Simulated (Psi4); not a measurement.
**One shape, several levels: doublet C2H2S+**

Aim: a comparison of 3 runs (UHF/def2-TZVP, UMP2/def2-TZVP, UCCSD/def2-TZVP) of doublet C2H2S+. 

The calculation is run with Psi4 1.11.

## 1. The system as given

C2H2S+: 5 atoms, total charge +1, spin state doublet. SMILES of the parent species: `C=C=S`. The shape is that of a PBE0-D4/def2-TZVP optimisation. That shape belongs to the parent species and isn't relaxed for this state.

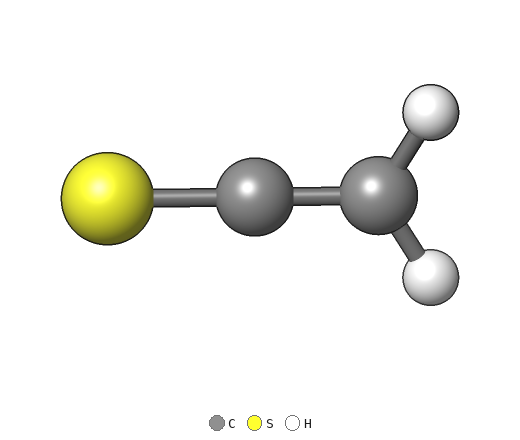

The structure, seen from a chosen angle (carbon grey, sulfur yellow, hydrogen white).

## 2. Energy and forces at UHF/def2-TZVP (run 1)

input.dat

```
memory 2200 mb

molecule mol {
  1 2
  C      0.548210    -0.249340     0.104130
  C     -0.620590     0.282310    -0.117960
  S     -2.011740     0.915010    -0.382210
  H      1.399960     0.016540    -0.510810
  H      0.684170    -0.964520     0.906870
  units angstrom
  symmetry c1
  no_reorient
  no_com
}

set globals {
  basis def2-TZVP
  reference uhf
  puream true
  e_convergence 1e-09
  d_convergence 1e-08
  scf_type pk
  maxiter 100
}

e, wfn = gradient('scf', return_wfn=True)
oeprop(wfn, 'LOWDIN_CHARGES', 'DIPOLE', 'MAYER_INDICES', title='SCF')
print_variables()
```

The run is started by

```bash
psi4 -i input.dat -o output.dat -n 1
```

output.dat:

```text
[...]
  Running in c1 symmetry.
[...]
  Nuclear repulsion =   79.173432669101587
[...]
  Multiplicity = 2
[...]
  Nalpha       = 15
  Nbeta        = 14
[...]
    Number of basis functions: 111
[...]
   @UHF iter   1:  -474.04973875058187   -2.90316e-01   2.78896e-03 DIIS/ADIIS
[...]
   @UHF iter  19:  -474.13638569266874   -1.09708e-11   7.45798e-09 DIIS
[...]
   @S^2 Observed:                1.019331987E+00
[...]
  @UHF Final Energy:  -474.13638569266874
   => Energetics <=
    Nuclear Repulsion Energy =             79.1734326691015866
    One-Electron Energy =                -801.2079860721596560
    Two-Electron Energy =                 247.8981677103893730
    Total Energy =                       -474.1363856926687390
  UHF NO Occupations:
  HONO-2 :   13  A 1.9473479
  HONO-1 :   14  A 1.9214319
[...]
  -Total Gradient:
     Atom            X                  Y                   Z
    ------   -----------------  -----------------  -----------------
       1       -0.036595539021     0.016652308265    -0.006967786304
       2        0.064554571154    -0.029361070108     0.012265419151
       3       -0.032898478751     0.014960832853    -0.006247326688
       4        0.003530397428     0.000326896481    -0.001624922740
       5        0.001409049185    -0.002578967500     0.002574616582
[...]
 Multipole Moments:
 ------------------------------------------------------------------------------------
     Multipole            Electronic (a.u.)      Nuclear  (a.u.)        Total (a.u.)
 ------------------------------------------------------------------------------------
 L = 1.  Multiply by 2.5417464519 to convert [e a0] to [Debye]
 Dipole X            :         56.4202333          -57.7084375           -1.2882043
 Dipole Y            :        -25.6623690           26.2482959            0.5859269
 Dipole Z            :         10.7199772          -10.9647201           -0.2447429
 Magnitude           :                                                    1.4362032
[...]
```

Wall time 17 s (1 thread of Intel Xeon Platinum 8259CL at 2.50GHz (Skylake/Cascade Lake), shared host); peak memory 0.49 GiB.

## 3. A single-point energy at UMP2/def2-TZVP (run 2)

calc.inp

```
memory 2.2 GB

molecule molecule1 {
  1 2
  C      1.03596676    -0.47118431     0.19677718
  C     -1.17274514     0.53348858    -0.22291209
  S     -3.80163763     1.72911830    -0.72227222
  H      2.64554099     0.03125607    -0.96529100
  H      1.29289392    -1.82267864     1.71373593
  units bohr
  symmetry c1
  no_reorient
  no_com
}

set globals {
  basis           def2-TZVP
  reference       uhf
  puream          true
  e_convergence   1e-09
  d_convergence   1e-08
  scf_type        pk
  num_frozen_docc 7
  mp2_type        conv
  maxiter         100
}

E = energy('mp2')
print_variables()
```

The run is started by

```bash
psi4 -i calc.inp -o calc.out -n 1
```

calc.out:

```text
[...]
  Running in c1 symmetry.
[...]
  Nuclear repulsion =   79.173432779394474
[...]
  Multiplicity = 2
[...]
  Nalpha       = 15
  Nbeta        = 14
[...]
    Number of basis functions: 111
[...]
   @UHF iter   1:  -474.04973875135272   -2.90316e-01   2.78896e-03 DIIS/ADIIS
[...]
   @UHF iter  19:  -474.13638569301486   -1.11413e-11   7.45799e-09 DIIS
[...]
   @S^2 Observed:                1.019331985E+00
[...]
    Orbital Energies [Eh]
    ---------------------
    Alpha Occupied:
       1A    -92.293787     2A    -11.580564     3A    -11.525867
       4A     -9.294472     5A     -6.985967     6A     -6.976615
       7A     -6.971796     8A     -1.385544     9A     -1.290369
      10A     -0.969414    11A     -0.873503    12A     -0.870620
      13A     -0.787703    14A     -0.714730    15A     -0.657831
    Alpha Virtual:
      16A     -0.164225    17A     -0.102579    18A     -0.036342
      19A      0.003829    20A      0.021182    21A      0.033861
      22A      0.103070    23A      0.115877    24A      0.129193
      25A      0.149976    26A      0.182368    27A      0.197806
[...]
  @UHF Final Energy:  -474.13638569301486
   => Energetics <=
    Nuclear Repulsion Energy =             79.1734327793944743
    One-Electron Energy =                -801.2079862915804824
    Two-Electron Energy =                 247.8981678191711353
    Total Energy =                       -474.1363856930148586
  UHF NO Occupations:
  HONO-2 :   13  A 1.9473479
  HONO-1 :   14  A 1.9214319
[...]
 Multipole Moments:
 ------------------------------------------------------------------------------------
     Multipole            Electronic (a.u.)      Nuclear  (a.u.)        Total (a.u.)
 ------------------------------------------------------------------------------------
 L = 1.  Multiply by 2.5417464519 to convert [e a0] to [Debye]
 Dipole X            :         56.4202332          -57.7084375           -1.2882043
 Dipole Y            :        -25.6623690           26.2482959            0.5859269
 Dipole Z            :         10.7199771          -10.9647201           -0.2447429
 Magnitude           :                                                    1.4362032
[...]
	SCS-MP2 Total Energy (a.u.)        :  -474.54031666115310
	SOS-MP2 Total Energy (a.u.)        :  -474.50645741552376
	SCSN-MP2 Total Energy (a.u.)       :  -474.31516250993775
[...]
	SOS-PI-MP2 Total Energy (a.u.)     :  -474.56813603594190
[...]
	MP2 Total Energy (a.u.)            :  -474.54635653199358
[...]
```

Wall time 15 s (1 thread of Intel Xeon Platinum 8259CL at 2.50GHz (Skylake/Cascade Lake), shared host); peak memory 0.8 GiB.

## 4. A single-point energy at UCCSD/def2-TZVP (run 3)

input.in

```
memory 2200 mb

molecule mol {
  1 2
  C      1.03596676    -0.47118431     0.19677718
  C     -1.17274514     0.53348858    -0.22291209
  S     -3.80163763     1.72911830    -0.72227222
  H      2.64554099     0.03125607    -0.96529100
  H      1.29289392    -1.82267864     1.71373593
  units bohr
  symmetry c1
}

set basis def2-TZVP
set reference uhf
set puream true
set e_convergence 1e-09
set d_convergence 1e-08
set scf_type pk
set num_frozen_docc 7
set maxiter 100

result = energy('ccsd')
print_variables()
```

The run is started by

```bash
psi4 input.in input.out -n 1
```

input.out:

```text
[...]
  Running in c1 symmetry.
[...]
  Nuclear repulsion =   79.173432779394474
[...]
  Multiplicity = 2
[...]
  Nalpha       = 15
  Nbeta        = 14
[...]
    Number of basis functions: 111
[...]
   @UHF iter   1:  -474.04973875135300   -2.90316e-01   2.78896e-03 DIIS/ADIIS
[...]
   @UHF iter  19:  -474.13638569301543   -1.10845e-11   7.45798e-09 DIIS
[...]
   @S^2 Observed:                1.019331985E+00
[...]
    Orbital Energies [Eh]
    ---------------------
    Alpha Occupied:
       1A    -92.293787     2A    -11.580564     3A    -11.525867
       4A     -9.294472     5A     -6.985967     6A     -6.976615
       7A     -6.971796     8A     -1.385544     9A     -1.290369
      10A     -0.969414    11A     -0.873503    12A     -0.870620
      13A     -0.787703    14A     -0.714730    15A     -0.657831
    Alpha Virtual:
      16A     -0.164225    17A     -0.102579    18A     -0.036342
      19A      0.003829    20A      0.021182    21A      0.033861
      22A      0.103070    23A      0.115877    24A      0.129193
      25A      0.149976    26A      0.182368    27A      0.197806
[...]
  @UHF Final Energy:  -474.13638569301543
   => Energetics <=
    Nuclear Repulsion Energy =             79.1734327793944743
    One-Electron Energy =                -801.2079862915809372
    Two-Electron Energy =                 247.8981678191709932
    Total Energy =                       -474.1363856930154270
  UHF NO Occupations:
  HONO-2 :   13  A 1.9473479
  HONO-1 :   14  A 1.9214319
[...]
 Multipole Moments:
 ------------------------------------------------------------------------------------
     Multipole            Electronic (a.u.)      Nuclear  (a.u.)        Total (a.u.)
 ------------------------------------------------------------------------------------
 L = 1.  Multiply by 2.5417464519 to convert [e a0] to [Debye]
 Dipole X            :         -3.2015470            3.9692662            0.7677192
 Dipole Y            :          1.4562241           -1.8054212           -0.3491970
 Dipole Z            :         -0.6083492            0.7542382            0.1458890
 Magnitude           :                                                    0.8559293
[...]
      * MP2 total energy                      = -474.546356531994888
[...]
      * CCSD total energy                     = -474.590277541365708
[...]
```

Run time: 2.1 min. Hardware: 1 thread of Intel Xeon Platinum 8259CL at 2.50GHz (Skylake/Cascade Lake), shared host; peak memory 1.5 GiB.

## 5. Overview of the runs

```
run            level      task  frozen core orbitals  energy (Eh)  HOMO energy (eV)  LUMO energy (eV)   ⟨S²⟩  wall time
  1    UHF/def2-TZVP  gradient                     0  -474.136386            -17.90             -6.49  1.019       17 s
  2   UMP2/def2-TZVP    energy                     7  -474.546357            -17.90             -6.49  1.019       15 s
  3  UCCSD/def2-TZVP    energy                     7  -474.590278            -17.90             -6.49  1.019    2.1 min
```

## 6. Summary of results

| quantity | value |
| --- | --- |
| run 3: total energy | -474.59028 Eh |
| run 3: HOMO energy (Hartree–Fock orbitals) (highest over α and β) | -17.90 eV |
| run 3: LUMO energy (Hartree–Fock orbitals) (lowest over α and β) | -6.49 eV |
| run 3: correlation energy (7 core orbitals frozen) | -453.9 mEh |
| run 3: ⟨S²⟩ of the reference determinant | 1.019 |
| run 3: T1 diagnostic | 0.060 |

What this shows: Below the UHF energy at the same shape and in the same basis (def2-TZVP): UMP2 -410.0 mEh; UCCSD -453.9 mEh. Spin contamination of the reference: run 1 ⟨S²⟩ = 1.02, run 2 ⟨S²⟩ = 1.02, run 3 ⟨S²⟩ = 1.02. All runs together took 2.6 min, the longest 2.1 min.
